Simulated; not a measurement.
## Molecular dynamics, with input and output: CH₆AlNO (part 3 of 3)

Continued. System: CH₆AlNO, SMILES OC[NH][AlH2]. Method: RKS BLYP-d3bjatm/def2-SVP. The geometry comes from this level: PBE0-D4/def2-TZVP.

Geometry of the input (Å):
```
O  0.0895  -0.0302  -2.0962
C  0.6170  -0.4090  -0.8454
N  -0.3668  -0.4563  0.1955
Al -0.4223  0.5007  1.6895
H  -0.3564  0.8139  -1.9775
H  1.0661  -1.3909  -1.0251
H  1.4156  0.2766  -0.5306
H  -1.0728  -1.1545  0.0028
H  -1.6040  0.2171  2.7018
H  0.7171  1.5814  1.8881
```

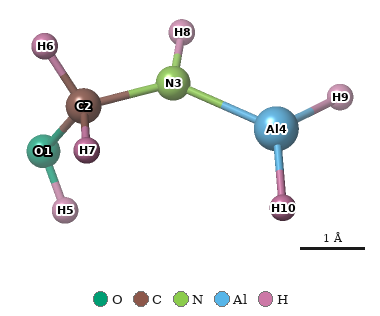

Fig. 1: The geometry at step 41 of the log (ball-and-stick view, seen at a tilt; atoms are numbered from 1 in the order of the input).

Trajectory as extended XYZ, continued
```
10
Properties=species:S:1:pos:R:3:forces:R:3 step=31 time_fs=31.0 energy=-11261.26569 temperature=298.3
O     0.0509    0.0629   -2.1659    0.1197   0.4343   1.3704
C     0.6046   -0.5193   -0.9322    2.9917   0.9164   0.1126
N    -0.2225   -0.5924    0.2641   -1.7488  -0.6435  -0.3321
Al   -0.4849    0.5726    1.7619    1.5377  -0.4738  -2.2155
H    -0.0561    1.0434   -2.0108    0.0577  -0.8449   0.0048
H     0.9533   -1.5359   -1.2905   -0.4652   0.4594   0.3418
H     1.6836    0.0328   -0.6022   -2.4097  -0.8713  -0.7646
H    -0.9656   -1.3588    0.0408    1.0642   1.5300   0.7608
H    -1.9172    0.3601    2.3923    0.0864   0.1292   0.3723
H     0.8993    1.6049    1.7786   -1.2338  -0.6357   0.3495
10
Properties=species:S:1:pos:R:3:forces:R:3 step=32 time_fs=32.0 energy=-11261.29412 temperature=327.4
O     0.0493    0.0634   -2.1568    0.1024   0.2990   1.1538
C     0.6056   -0.5222   -0.9353    2.7502   1.1741   0.3201
N    -0.2211   -0.5868    0.2641   -2.0191  -0.9973  -0.3533
Al   -0.4833    0.5703    1.7591    1.5755  -0.4145  -2.2743
H    -0.0426    1.0415   -2.0094    0.0255  -0.6628   0.0539
H     0.9433   -1.5297   -1.2926   -0.3408   0.1695   0.2737
H     1.6742    0.0329   -0.6044   -2.2978  -0.8871  -0.7518
H    -0.9843   -1.3627    0.0559    1.4187   1.8198   0.7348
H    -1.9172    0.3576    2.3532   -0.0723   0.1085   0.4767
H     0.8739    1.6186    1.7722   -1.1422  -0.6091   0.3663
10
Properties=species:S:1:pos:R:3:forces:R:3 step=33 time_fs=33.0 energy=-11261.44882 temperature=473.3
O     0.0478    0.0639   -2.1469    0.0783  -0.0911   0.8655
C     0.6088   -0.5242   -0.9382    2.1835   1.3613   0.5134
N    -0.2210   -0.5818    0.2639   -1.9158  -0.9468  -0.2435
Al   -0.4811    0.5678    1.7555    1.5023  -0.4133  -2.2991
H    -0.0289    1.0332   -2.0074   -0.0200  -0.2020   0.1314
H     0.9301   -1.5219   -1.2921   -0.1801  -0.2301   0.1607
H     1.6427    0.0245   -0.6139   -1.8671  -0.7437  -0.6474
H    -0.9894   -1.3492    0.0780    1.3843   1.6935   0.5835
H    -1.9179    0.3562    2.3185   -0.1963   0.0895   0.5550
H     0.8374    1.6265    1.7692   -0.9690  -0.5174   0.3804
10
Properties=species:S:1:pos:R:3:forces:R:3 step=34 time_fs=34.0 energy=-11261.64776 temperature=657.4
O     0.0463    0.0645   -2.1364    0.0302  -0.5785   0.5411
C     0.6137   -0.5251   -0.9407    1.1464   1.2490   0.5838
N    -0.2222   -0.5776    0.2635   -1.3881  -0.4651  -0.0282
Al   -0.4784    0.5652    1.7510    1.2895  -0.4810  -2.2802
H    -0.0153    1.0230   -2.0042   -0.0575   0.3761   0.2100
H     0.9151   -1.5163   -1.2901   -0.0229  -0.6140   0.0445
H     1.5933    0.0090   -0.6296   -0.9459  -0.3406  -0.3909
H    -0.9813   -1.3194    0.1058    0.9193   1.1281   0.3267
H    -1.9205    0.3557    2.2891   -0.2638   0.0739   0.6009
H     0.7915    1.6294    1.7699   -0.7073  -0.3480   0.3923
10
Properties=species:S:1:pos:R:3:forces:R:3 step=35 time_fs=35.0 energy=-11261.73703 temperature=737.2
O     0.0449    0.0647   -2.1256   -0.0497  -0.8868   0.2323
C     0.6196   -0.5249   -0.9427   -0.5498   0.5418   0.3929
N    -0.2245   -0.5736    0.2632   -0.3227   0.5149   0.2556
Al   -0.4752    0.5624    1.7457    0.9225  -0.6244  -2.2108
H    -0.0023    1.0163   -1.9990   -0.0705   0.7865   0.2530
H     0.8999   -1.5165   -1.2876    0.0922  -0.8188  -0.0200
H     1.5348   -0.0098   -0.6491    0.6649   0.4516   0.0928
H    -0.9643   -1.2788    0.1368   -0.0671   0.0648  -0.0116
H    -1.9256    0.3558    2.2655   -0.2633   0.0616   0.6119
H     0.7389    1.6290    1.7743   -0.3564  -0.0912   0.4038
10
Properties=species:S:1:pos:R:3:forces:R:3 step=36 time_fs=36.0 energy=-11261.61223 temperature=629.3
O     0.0434    0.0643   -2.1147   -0.1535  -0.7760  -0.0179
C     0.6250   -0.5244   -0.9443   -2.6722  -0.7507  -0.0393
N    -0.2269   -0.5693    0.2629    1.1321   1.7960   0.5090
Al   -0.4716    0.5594    1.7396    0.4182  -0.8346  -2.0890
H     0.0101    1.0172   -1.9913   -0.0600   0.7736   0.2350
H     0.8855   -1.5246   -1.2853    0.1533  -0.7405  -0.0005
H     1.4825   -0.0244   -0.6677    2.7253   1.5286   0.7390
H    -0.9480   -1.2374    0.1677   -1.4104  -1.2950  -0.3446
H    -1.9333    0.3566    2.2476   -0.1973   0.0510   0.5909
H     0.6827    1.6278    1.7826    0.0646   0.2475   0.4176
10
Properties=species:S:1:pos:R:3:forces:R:3 step=38 time_fs=38.0 energy=-11261.55678 temperature=585.6
O     0.0401    0.0625   -2.0929   -0.3537   0.3606  -0.3671
C     0.6284   -0.5259   -0.9480   -3.0503  -1.6562   0.0644
N    -0.2288   -0.5564    0.2636    1.7220   2.0262   0.4863
Al   -0.4643    0.5524    1.7252   -0.7014  -1.2507  -1.7029
H     0.0334    1.0371   -1.9698   -0.0499  -0.2392   0.0798
H     0.8613   -1.5590   -1.2799    0.1806  -0.0132   0.1773
H     1.4675   -0.0038   -0.6800    3.0634   1.4875   0.8709
H    -0.9639   -1.1998    0.2180   -1.7379  -1.7096  -0.5455
H    -1.9532    0.3594    2.2283    0.0622   0.0242   0.4814
H     0.5761    1.6360    1.8115    0.8649   0.9704   0.4554
10
Properties=species:S:1:pos:R:3:forces:R:3 step=39 time_fs=39.0 energy=-11261.71228 temperature=724.3
O     0.0382    0.0617   -2.0822   -0.4041   0.8346  -0.5058
C     0.6261   -0.5287   -0.9499   -1.1165  -0.7632   0.7250
N    -0.2278   -0.5476    0.2645    0.4339   0.7074   0.3154
Al   -0.4609    0.5483    1.7170   -1.0868  -1.2610  -1.4401
H     0.0443    1.0464   -1.9575   -0.0743  -0.6893   0.0109
H     0.8518   -1.5785   -1.2751    0.1783   0.3582   0.2447
H     1.5081    0.0310   -0.6725    1.1255   0.1635   0.2912
H    -0.9994   -1.2076    0.2354   -0.3180  -0.5081  -0.5162
H    -1.9629    0.3613    2.2259    0.2088   0.0053   0.4108
H     0.5333    1.6525    1.8324    1.0531   1.1526   0.4639
10
Properties=species:S:1:pos:R:3:forces:R:3 step=40 time_fs=40.0 energy=-11261.69612 temperature=718.6
O     0.0360    0.0615   -2.0719   -0.4078   1.0015  -0.6292
C     0.6229   -0.5321   -0.9513    0.4500   0.0232   1.2609
N    -0.2265   -0.5383    0.2656   -0.7080  -0.4870   0.1329
Al   -0.4579    0.5436    1.7083   -1.2456  -1.0161  -1.1174
H     0.0546    1.0492   -1.9451   -0.1086  -0.8410  -0.0250
H     0.8439   -1.5945   -1.2680    0.1787   0.6167   0.2690
H     1.5596    0.0674   -0.6621   -0.4803  -0.9242  -0.1656
H    -1.0380   -1.2203    0.2479    0.9653   0.5553  -0.5058
H    -1.9707    0.3632    2.2274    0.3391  -0.0174   0.3396
H     0.5006    1.6800    1.8578    1.0173   1.0890   0.4405
10
Properties=species:S:1:pos:R:3:forces:R:3 step=41 time_fs=41.0 energy=-11261.57736 temperature=615.5
O     0.0335    0.0618   -2.0619   -0.3867   0.8245  -0.7500
C     0.6201   -0.5355   -0.9516    1.3193   0.4934   1.5904
N    -0.2257   -0.5294    0.2668   -1.3193  -1.2427  -0.0698
Al   -0.4553    0.5387    1.6992   -1.1964  -0.5165  -0.7257
H     0.0638    1.0438   -1.9328   -0.1370  -0.6450  -0.0235
H     0.8377   -1.6047   -1.2582    0.1873   0.7238   0.2470
H     1.6066    0.0950   -0.6533   -1.4149  -1.5362  -0.4082
H    -1.0674   -1.2277    0.2556    1.7131   1.1594  -0.5020
H    -1.9753    0.3649    2.2321    0.4395  -0.0435   0.2728
H     0.4775    1.7180    1.8875    0.7950   0.7828   0.3689
10
Properties=species:S:1:pos:R:3:forces:R:3 step=42 time_fs=42.0 energy=-11261.48997 temperature=536.6
O     0.0308    0.0627   -2.0523   -0.3696   0.3558  -0.8797
C     0.6183   -0.5386   -0.9506    1.7064   0.7839   1.7856
N    -0.2259   -0.5213    0.2679   -1.4525  -1.6077  -0.2921
Al   -0.4532    0.5335    1.6897   -1.0225   0.1474  -0.2730
H     0.0718    1.0323   -1.9208   -0.1464  -0.1490   0.0109
H     0.8334   -1.6079   -1.2461    0.2044   0.6654   0.1814
H     1.6401    0.1080   -0.6484   -1.8609  -1.7936  -0.5053
H    -1.0805   -1.2240    0.2585    1.9542   1.3439  -0.4914
H    -1.9756    0.3662    2.2395    0.5025  -0.0723   0.2136
H     0.4620    1.7636    1.9207    0.4845   0.3262   0.2498
10
Properties=species:S:1:pos:R:3:forces:R:3 step=43 time_fs=43.0 energy=-11261.49020 temperature=538.0
O     0.0279    0.0637   -2.0433   -0.3701  -0.2277  -1.0121
C     0.6179   -0.5410   -0.9482    1.8214   1.0179   1.9027
N    -0.2270   -0.5143    0.2689   -1.1733  -1.6338  -0.5181
Al   -0.4514    0.5283    1.6802   -0.8118   0.8542   0.2147
H     0.0784    1.0194   -1.9086   -0.1352   0.4684   0.0595
H     0.8309   -1.6048   -1.2322    0.2245   0.4512   0.0796
H     1.6558    0.1038   -0.6484   -2.0016  -1.8248  -0.5174
H    -1.0748   -1.2073    0.2567    1.7393   1.1589  -0.4739
H    -1.9711    0.3669    2.2489    0.5248  -0.1030   0.1648
H     0.4511    1.8124    1.9564    0.1821  -0.1613   0.1003
10
Properties=species:S:1:pos:R:3:forces:R:3 step=44 time_fs=44.0 energy=-11261.56194 temperature=605.3
O     0.0248    0.0646   -2.0348   -0.3754  -0.6175  -1.1152
C     0.6189   -0.5425   -0.9443    1.7330   1.1976   1.9447
N    -0.2289   -0.5084    0.2695   -0.4300  -1.2758  -0.7247
Al   -0.4499    0.5235    1.6708   -0.6194   1.5082   0.7044
H     0.0836    1.0109   -1.8959   -0.1191   0.8940   0.0842
H     0.8306   -1.5973   -1.2176    0.2359   0.1239  -0.0442
H     1.6524    0.0821   -0.6533   -1.8918  -1.6718  -0.4614
H    -1.0525   -1.1796    0.2504    1.0166   0.5670  -0.4584
H    -1.9616    0.3665    2.2600    0.5061  -0.1342   0.1283
H     0.4420    1.8598    1.9932   -0.0558  -0.5913  -0.0578
10
Properties=species:S:1:pos:R:3:forces:R:3 step=45 time_fs=45.0 energy=-11261.63419 temperature=671.7
O     0.0214    0.0652   -2.0270   -0.3530  -0.5499  -1.1476
C     0.6214   -0.5432   -0.9388    1.3525   1.1845   1.8582
N    -0.2311   -0.5034    0.2696    0.8389  -0.4822  -0.8809
Al   -0.4486    0.5192    1.6615   -0.4668   2.0571   1.1679
H     0.0878    1.0110   -1.8823   -0.1226   0.8602   0.0468
H     0.8326   -1.5887   -1.2033    0.2197  -0.2310  -0.1669
H     1.6309    0.0443   -0.6626   -1.4410  -1.2838  -0.3129
H    -1.0204   -1.1464    0.2397   -0.2629  -0.4667  -0.4634
H    -1.9473    0.3649    2.2723    0.4486  -0.1649   0.1062
H     0.4323    1.9016    2.0295   -0.2133  -0.9234  -0.2075
10
Properties=species:S:1:pos:R:3:forces:R:3 step=47 time_fs=47.0 energy=-11261.51901 temperature=568.5
O     0.0140    0.0656   -2.0134   -0.1443   0.5487  -0.9783
C     0.6288   -0.5419   -0.9235   -1.1756  -0.2593   0.9280
N    -0.2329   -0.4936    0.2679    2.9152   0.7634  -1.0208
Al   -0.4465    0.5129    1.6444   -0.2864   2.7844   1.9462
H     0.0923    1.0314   -1.8546   -0.1969  -0.1966  -0.1697
H     0.8423   -1.5805   -1.1803    0.0385  -0.5837  -0.3042
H     1.5559   -0.0614   -0.6875    1.3259   0.5767   0.4487
H    -0.9778   -1.1044    0.2044   -2.3924  -2.1278  -0.5097
H    -1.9064    0.3566    2.2999    0.2361  -0.2232   0.1069
H     0.4058    1.9567    2.0951   -0.3201  -1.2825  -0.4470
10
Properties=species:S:1:pos:R:3:forces:R:3 step=48 time_fs=48.0 energy=-11261.39984 temperature=461.9
O     0.0101    0.0661   -2.0075    0.0239   0.9806  -0.8373
C     0.6318   -0.5412   -0.9145   -3.0239  -1.4669   0.1512
N    -0.2309   -0.4880    0.2660    2.0640  -0.1300  -1.1681
Al   -0.4457    0.5112    1.6368   -0.2496   2.9714   2.2428
H     0.0919    1.0417   -1.8426   -0.2294  -0.6374  -0.2576
H     0.8483   -1.5844   -1.1730   -0.1144  -0.4751  -0.2955
H     1.5289   -0.1115   -0.6958    3.3052   1.7212   0.9344
H    -0.9877   -1.1117    0.1795   -1.5780  -1.3824  -0.3655
H    -1.8819    0.3493    2.3153    0.0983  -0.2525   0.1254
H     0.3881    1.9665    2.1220   -0.2961  -1.3290  -0.5299
10
Properties=species:S:1:pos:R:3:forces:R:3 step=49 time_fs=49.0 energy=-11261.37276 temperature=441.0
O     0.0063    0.0672   -2.0021    0.1902   1.0835  -0.7145
C     0.6323   -0.5417   -0.9053   -3.4461  -1.9816  -0.3618
N    -0.2276   -0.4825    0.2633    0.5542  -1.5124  -1.3771
Al   -0.4449    0.5105    1.6300   -0.2443   3.0439   2.4627
H     0.0894    1.0459   -1.8331   -0.2386  -0.7784  -0.2875
H     0.8531   -1.5929   -1.1684   -0.2671  -0.2364  -0.2490
H     1.5336   -0.1452   -0.6951    3.8616   2.0617   1.0426
H    -1.0128   -1.1323    0.1509   -0.1349  -0.1007  -0.0781
H    -1.8565    0.3396    2.3319   -0.0426  -0.2825   0.1484
H     0.3675    1.9636    2.1440   -0.2325  -1.2971  -0.5857
10
Properties=species:S:1:pos:R:3:forces:R:3 step=50 time_fs=50.0 energy=-11261.46489 temperature=521.0
O     0.0025    0.0690   -1.9971    0.3278   0.8253  -0.6378
C     0.6301   -0.5437   -0.8964   -1.7530  -1.5508  -0.4645
N    -0.2238   -0.4780    0.2596   -0.6843  -2.5736  -1.4954
Al   -0.4441    0.5109    1.6240   -0.2722   2.9921   2.5895
H     0.0845    1.0426   -1.8262   -0.2204  -0.5861  -0.2495
H     0.8555   -1.6036   -1.1663   -0.3829   0.0483  -0.1837
H     1.5752   -0.1593   -0.6845    2.2998   1.4304   0.6629
H    -1.0392   -1.1538    0.1216    0.9862   0.9119   0.2218
H    -1.8313    0.3272    2.3499   -0.1696  -0.3121   0.1672
H     0.3446    1.9483    2.1604   -0.1314  -1.1853  -0.6106
```

Summary

```json
{"quantity": "outcome", "value": "finished"}
{"quantity": "mean temperature over the second half", "value": "538 K"}
{"quantity": "trajectory", "value": "50 steps, 50 fs"}
{"quantity": "ensemble", "value": "nvt_nose_hoover"}
{"quantity": "temperature in the input", "value": "1000 K"}
{"quantity": "time step", "value": "1 fs"}
{"quantity": "potential energy (last step)", "value": "−11261.4652 eV"}
{"quantity": "mean-field energy (last step)", "value": "−11261.1160 eV"}
{"quantity": "dispersion energy (last step)", "value": "−0.3492 eV"}
{"quantity": "SCF solution under orbital rotations (last step)", "value": "stable"}
{"quantity": "largest force (length of the vector) (last step)", "value": "3.966 eV/Å"}
{"quantity": "dipole moment (last step)", "value": "1.34 D"}
{"quantity": "hardware", "value": "2 threads of AMD EPYC, 11 GiB of memory available, shared host"}
{"quantity": "wall time", "value": "58 s (CPU time 1.9 min)"}
{"quantity": "peak memory", "value": "0.4 GiB"}
```

Remarks

So short a trajectory is not equilibrated. The mean temperature stays far from the 1000 K of the thermostat over the second half: the run isn't equilibrated.
